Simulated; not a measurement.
A series of calculations on Mo₁₆H

### Relaxation

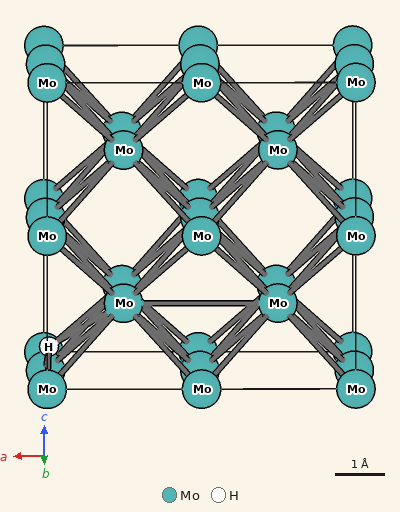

This is the input geometry for a relaxation of a defect cell of composition Mo16H. The picture is a ball-and-stick view of the cell of the calculation, seen from a free direction.

It is an interstitial H in bcc Mo. The run was meant to prepare an end point of a later path (interstitial hop) calculation, from a guessed geometry; whether the relaxed structure still is that end point isn't judged here.

The calculation used an electronic-structure code, DFT PBE, scalar-relativistic, plane waves, PAW.

Input
```yaml
crystal:
  lattice:
    - [6.3, 0.0, 0.0]
    - [0.0, 6.3, 0.0]
    - [0.0, 0.0, 6.3]
  atoms:
    - { symbol: Mo, position: [0.0, 0.0, 0.0] }
    - { symbol: Mo, position: [0.5, 0.0, 0.0] }
    - { symbol: Mo, position: [0.0, 0.5, 0.0] }
    - { symbol: Mo, position: [0.0, 0.0, 0.5] }
    - { symbol: Mo, position: [0.25, 0.25, 0.25] }
    - { symbol: Mo, position: [0.5, 0.5, 0.0] }
    - { symbol: Mo, position: [0.5, 0.0, 0.5] }
    - { symbol: Mo, position: [0.75, 0.25, 0.25] }
    - { symbol: Mo, position: [0.0, 0.5, 0.5] }
    - { symbol: Mo, position: [0.25, 0.75, 0.25] }
    - { symbol: Mo, position: [0.25, 0.25, 0.75] }
    - { symbol: Mo, position: [0.5, 0.5, 0.5] }
    - { symbol: Mo, position: [0.75, 0.75, 0.25] }
    - { symbol: Mo, position: [0.75, 0.25, 0.75] }
    - { symbol: Mo, position: [0.25, 0.75, 0.75] }
    - { symbol: Mo, position: [0.75, 0.75, 0.75] }
    - { symbol: H, position: [-0.0083723, 0.7570592, 0.1100357] }
basis:
  ecutwfc: 420.0
kpoints:
  mp_grid: { grid: [3, 3, 3] }
hamiltonian:
  xc: pbe
scf:
  occupations: { method: gaussian, width: 0.1 }
  lower_state_search: "off"
relax:
  f_tol: 0.03
  max_steps: 60
  adjacent_minimum: "off"
```

Command:
```bash
dft run input.yaml --threads 4 --pin off --max-ram 10240MiB --backend cpu --events-out ev --progress --plain --runs-dir out
```

Question: Where does the relaxation end?

Answer: Over 4 geometry steps the energy falls by 0.308 eV per cell of the calculation. The largest force component goes from 2.3 to 0.0056 eV/Å. H17 moves most: 0.11 Å along [1 −1 2]. By element the largest moves are H 0.11 Å, Mo 0.08 Å. The lattice vectors keep their values. Near-neighbour distances that change, for instance: Mo1–H17 1.681 → 1.834 Å, Mo10–Mo13 3.150 → 3.027 Å, Mo1–Mo10 2.728 → 2.847 Å, Mo13–H17 1.760 → 1.834 Å. Bond angles that change, for instance: Mo1–H17–Mo3 132.3° → 126.3°, Mo10–H17–Mo13 121.4° → 126.3°, Mo3–H17–Mo10 98.0° → 101.8°. The run took 18 s on 4 threads of AMD EPYC 9R45 96-Core Processor (Zen 5), on a shared host, peak memory 1.1 GiB.

Final geometry:

```
Mo H
1.0
     6.30000    0.00000    0.00000
     0.00000    6.30000    0.00000
     0.00000    0.00000    6.30000
Mo H
16 1
Direct
  0.99952 0.01015 0.99251
  0.49951 0.00142 0.99867
  0.99951 0.49066 0.99250
  0.99951 0.00163 0.49926
  0.25050 0.25042 0.24957
  0.49951 0.49942 0.99867
  0.49951 0.00232 0.50141
  0.74851 0.25041 0.24957
  0.99951 0.49922 0.49926
  0.25925 0.75042 0.25572
  0.25141 0.25042 0.74684
  0.49951 0.49852 0.50140
  0.73976 0.75042 0.25573
  0.74760 0.25042 0.74683
  0.25071 0.75042 0.74898
  0.74829 0.75042 0.74898
  0.99950 0.75041 0.12411
```

The end point in the same view:

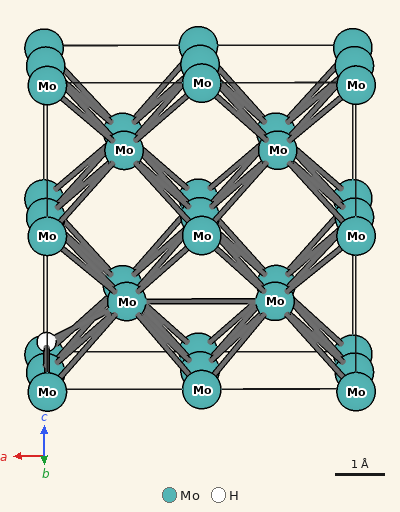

Limits of the set-up: the periodic images lie only 6.3 Å apart, so the values are limited by the cell's size.

### Relaxation

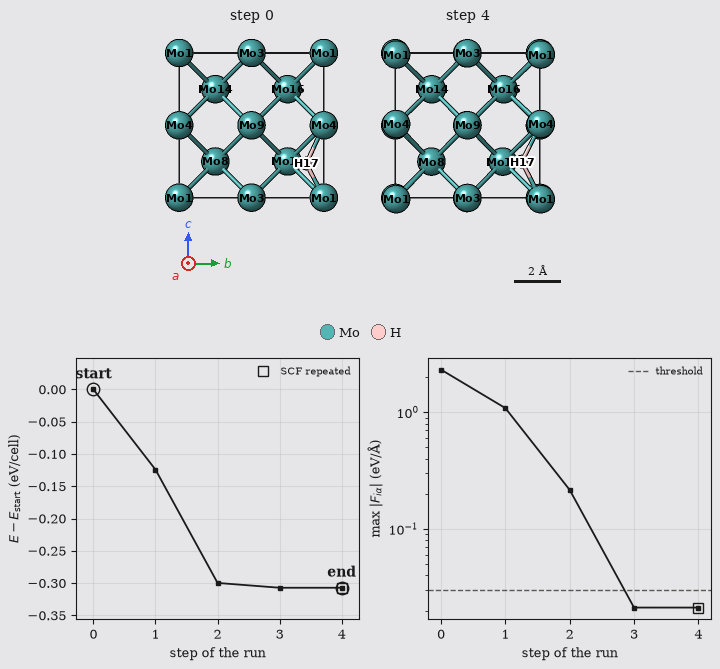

First and last geometry of a relaxation of a defect cell of composition Mo₁₆H, with the history of the run. Style: ball-and-stick. Shown: the cell of the calculation, along the a axis.

It is an interstitial H in bcc Mo. The run was meant to prepare an end point of a later path (interstitial hop) calculation, from a guessed geometry; whether the relaxed structure still is that end point isn't judged here.

Theory: DFT PBE, scalar-relativistic, plane waves, PAW.

Input file:
```yaml
crystal:
  lattice:
    - [6.3, 0.0, 0.0]
    - [0.0, 6.3, 0.0]
    - [0.0, 0.0, 6.3]
  atoms:
    - { symbol: Mo, position: [0.0, 0.0, 0.0] }
    - { symbol: Mo, position: [0.5, 0.0, 0.0] }
    - { symbol: Mo, position: [0.0, 0.5, 0.0] }
    - { symbol: Mo, position: [0.0, 0.0, 0.5] }
    - { symbol: Mo, position: [0.25, 0.25, 0.25] }
    - { symbol: Mo, position: [0.5, 0.5, 0.0] }
    - { symbol: Mo, position: [0.5, 0.0, 0.5] }
    - { symbol: Mo, position: [0.75, 0.25, 0.25] }
    - { symbol: Mo, position: [0.0, 0.5, 0.5] }
    - { symbol: Mo, position: [0.25, 0.75, 0.25] }
    - { symbol: Mo, position: [0.25, 0.25, 0.75] }
    - { symbol: Mo, position: [0.5, 0.5, 0.5] }
    - { symbol: Mo, position: [0.75, 0.75, 0.25] }
    - { symbol: Mo, position: [0.75, 0.25, 0.75] }
    - { symbol: Mo, position: [0.25, 0.75, 0.75] }
    - { symbol: Mo, position: [0.75, 0.75, 0.75] }
    - { symbol: H, position: [-0.00123022, 0.87851641, 0.23613523] }
basis:
  ecutwfc: 420.0
kpoints:
  mp_grid: { grid: [3, 3, 3] }
hamiltonian:
  xc: pbe
scf:
  occupations: { method: gaussian, width: 0.1 }
  lower_state_search: "off"
relax:
  f_tol: 0.03
  max_steps: 60
  adjacent_minimum: "off"
```

Command:
```bash
dft run input.yaml --threads 4 --pin off --max-ram 10240MiB --backend cpu --events-out ev --progress --plain --runs-dir out
```

Question: Read the history and describe the run.

Answer: It converged. After 3 accepted moves (4 points after the start) the energy has fallen by 0.307 eV per cell of the calculation. Largest force component: 2.3 eV/Å at the start, 0.021 eV/Å at the end. 1 step only repeated the SCF at the same geometry. H17 moves most: 0.085 Å roughly along [0 −1 3]. Largest moves by element: H 0.085 Å, Mo 0.078 Å. The lattice vectors keep their values. Near-neighbour distances that change, for instance: Mo1–H17 1.673 → 1.833 Å, Mo10–Mo13 3.150 → 3.027 Å, Mo1–Mo10 2.728 → 2.845 Å, Mo13–H17 1.766 → 1.834 Å. Bond angles that change, for instance: Mo4–H17–Mo10 98.2° → 101.7°, Mo1–H17–Mo13 104.9° → 101.8°, Mo4–H17–Mo13 98.7° → 101.7°. Cost: 16 s on 4 threads of AMD EPYC 9R45 96-Core Processor (Zen 5) (shared host), peak memory 1.1 GiB.

```json
{"step": "0", "E − E(0), meV/atom": "0.00", "largest force component, eV/Å": "2.3229", "note": ""}
{"step": "1", "E − E(0), meV/atom": "-7.30", "largest force component, eV/Å": "1.0872", "note": ""}
{"step": "2", "E − E(0), meV/atom": "-17.62", "largest force component, eV/Å": "0.2163", "note": ""}
{"step": "3", "E − E(0), meV/atom": "-18.06", "largest force component, eV/Å": "0.0212", "note": ""}
{"step": "4", "E − E(0), meV/atom": "-18.06", "largest force component, eV/Å": "0.0212", "note": "same geometry, SCF repeated"}
```

Limits of the set-up: the periodic images lie only 6.3 Å apart, so the values are limited by the cell's size.

### Path

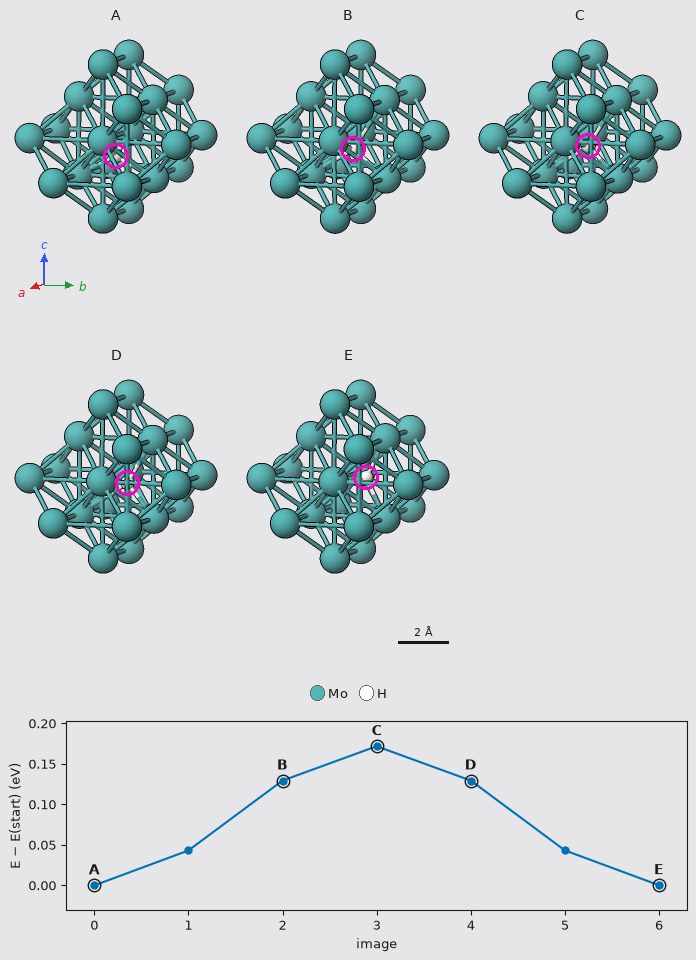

NEB run on Mo with an interstitial H (17 atoms in the cell). Images are numbered from 0 (start) to 6 (end). Frames A to E are images 0, 2, 3, 4, 6. Style: ball-and-stick. Shown: the atoms within 4.2 Å of the middle of the path, slightly off an axis. The moving atom is ringed, with any periodic copies. Bonds to atoms that aren't drawn are left out.

Computed with DFT PBE, scalar-relativistic, plane waves, PAW.

The input:
```yaml
crystal:
  lattice:
    - [6.3, 0.0, 0.0]
    - [0.0, 6.3, 0.0]
    - [0.0, 0.0, 6.3]
  atoms:
    - { symbol: Mo, position: [-0.00048295, 0.01014547, -0.00749287] }
    - { symbol: Mo, position: [0.49951167, 0.001418, -0.0013315] }
    - { symbol: Mo, position: [-0.00048758, 0.4906564, -0.00749691] }
    - { symbol: Mo, position: [-0.00048571, 0.00162894, 0.49926461] }
    - { symbol: Mo, position: [0.25050135, 0.25041544, 0.24957003] }
    - { symbol: Mo, position: [0.49951023, 0.49941695, -0.00132861] }
    - { symbol: Mo, position: [0.49951078, 0.00231669, 0.50140837] }
    - { symbol: Mo, position: [0.74850802, 0.25041388, 0.24957001] }
    - { symbol: Mo, position: [-0.00048641, 0.49921558, 0.49926237] }
    - { symbol: Mo, position: [0.25924701, 0.75042143, 0.25572485] }
    - { symbol: Mo, position: [0.25140883, 0.25041848, 0.74684266] }
    - { symbol: Mo, position: [0.4995095, 0.49851751, 0.50139676] }
    - { symbol: Mo, position: [0.73976373, 0.75041684, 0.25573476] }
    - { symbol: Mo, position: [0.74759541, 0.25041707, 0.74683424] }
    - { symbol: Mo, position: [0.25070881, 0.75041803, 0.74898155] }
    - { symbol: Mo, position: [0.74829375, 0.75041719, 0.74898239] }
    - { symbol: H, position: [-0.00049874, 0.7504053, 0.12411298] }
basis:
  ecutwfc: 420.0
kpoints:
  mp_grid: { grid: [3, 3, 3] }
hamiltonian:
  xc: pbe
scf:
  occupations: { method: gaussian, width: 0.1 }
  lower_state_search: "off"
neb:
  images: 5
  f_tol: 0.05
  initial_path: idpp
  max_iterations: 80
  final_atoms:
    - { symbol: Mo, position: [-7.644e-05, 0.00649942, -0.01060732] }
    - { symbol: Mo, position: [0.49992733, 0.00042288, -0.00183357] }
    - { symbol: Mo, position: [-7.083e-05, 0.49990154, -0.00207924] }
    - { symbol: Mo, position: [-7.198e-05, 0.00646142, 0.50894245] }
    - { symbol: Mo, position: [0.25120336, 0.25051042, 0.24920023] }
    - { symbol: Mo, position: [0.49992871, 0.49766325, -0.00270467] }
    - { symbol: Mo, position: [0.49992753, 0.00043539, 0.50022089] }
    - { symbol: Mo, position: [0.74865333, 0.25051075, 0.2492004] }
    - { symbol: Mo, position: [-7.098e-05, 0.49990035, 0.50047583] }
    - { symbol: Mo, position: [0.2597013, 0.74393438, 0.24919112] }
    - { symbol: Mo, position: [0.25181832, 0.25274409, 0.74919193] }
    - { symbol: Mo, position: [0.49992938, 0.49767215, 0.50107183] }
    - { symbol: Mo, position: [0.74015588, 0.74394241, 0.24918651] }
    - { symbol: Mo, position: [0.74803179, 0.25274735, 0.74919121] }
    - { symbol: Mo, position: [0.25095381, 0.74997686, 0.74918483] }
    - { symbol: Mo, position: [0.74890216, 0.74997821, 0.74918464] }
    - { symbol: H, position: [-7.29e-05, 0.87521552, 0.24911815] }
  order_check: true
```

Command:
```bash
dft run input.yaml --threads 4 --pin off --max-ram 10240MiB --backend cpu --events-out ev --progress --plain --runs-dir out
```

Question: Read off the barrier and say what moves.

Answer: The H atom travels furthest, 1.11 Å from end to end, along [0 1 1], on a straight line. At the highest image its nearest neighbour (Mo) is 1.77 Å away, against 1.83 Å at the start, and the surrounding atoms stand up to 0.05 Å off the mean of their end positions. The barrier is about 0.172 eV in both directions, with image 3 at the top; the ends have the same energy. The band converged in 5 iterations. The largest component of the band force went from 0.76 to 0.044 eV/Å. The climbing image converged on the top of the path. A check of its curvatures didn't confirm a first-order saddle.

Limits of the set-up: the periodic images lie only 6.3 Å apart, so the values are limited by the cell's size.
